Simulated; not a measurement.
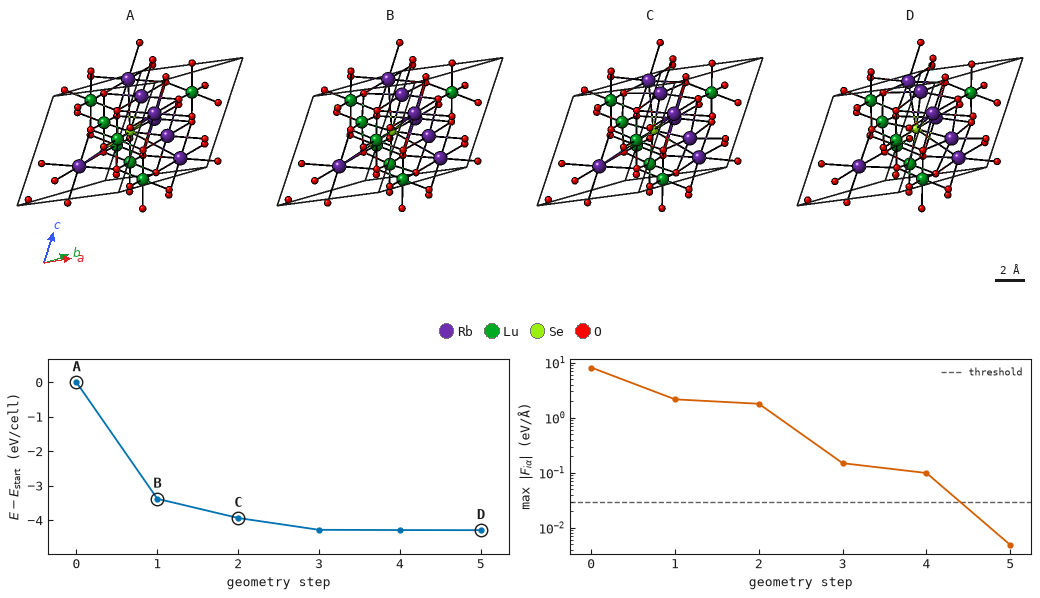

Frames of a relaxation of a defect cell of composition Rb7Lu7SeO13, marked on the history of the run. The picture is a ball-and-stick view of the cell of the calculation, reduced to other axes (origin shifted), seen from a free direction. Lengths and directions refer to the drawn axes.

Atoms near the defect were shaken at random by about 0.03 Å in each direction, so part of the fall in energy undoes that.

All numbers below come from an electronic-structure code, DFT PBEsol, scalar-relativistic, plane waves, PAW. Settings: plane-wave cutoff 420 eV; k-point mesh 2 × 2 × 2; occupations gaussian; smearing width 0.02 eV; mesh shifted by (0.5, 0.5, 0.5); no spin polarisation; atoms relaxed in a fixed cell; force threshold 0.03 eV/Å; at most 40 steps.

> What happens along the run?

Over 5 geometry steps the energy falls by 4.285 eV per cell of the calculation. Largest force component: 8.2 eV/Å at the start, 0.0049 eV/Å at the end. The atom that moves furthest is the Se atom (0.49 Å along [2 2 1]). By element the largest moves are Se 0.49 Å, Rb 0.39 Å, Lu 0.19 Å, O 0.10 Å. The lattice vectors keep their values. Some distances before and after: Rb–Rb 3.384 → 4.002 Å, Rb–Se 4.397 → 4.884 Å, Lu–Se 2.213 → 2.695 Å, Rb–Se 4.471 → 4.046 Å. Bond angles that change, for instance: Se–Rb–O 107.6° → 90.1°, Se–Rb–O 107.4° → 90.1°, Se–Rb–O 108.0° → 92.0°. The run took 91 s on 8 threads of Arm Neoverse V1, with other jobs on the host, peak memory 2.1 GiB. From step 0 to 1: a Lu atom moves most (0.19 Å), energy −3.375 eV per cell of the calculation. From step 1 to 2: Rb atoms move most (0.20 Å), energy −0.557 eV per cell of the calculation. From step 2 to 5: the Se atom moves most (0.22 Å), energy −0.353 eV per cell of the calculation.

```
step  E − E(0), meV/atom  largest force component, eV/Å
   0                0.00                         8.1672
   1             -120.54                         2.1596
   2             -140.45                         1.7948
   3             -152.68                         0.1494
   4             -152.93                         0.0991
   5             -153.05                         0.0049
```

Limits of the set-up: the periodic images lie only 8.2 Å apart, so the values are limited by the cell's size.
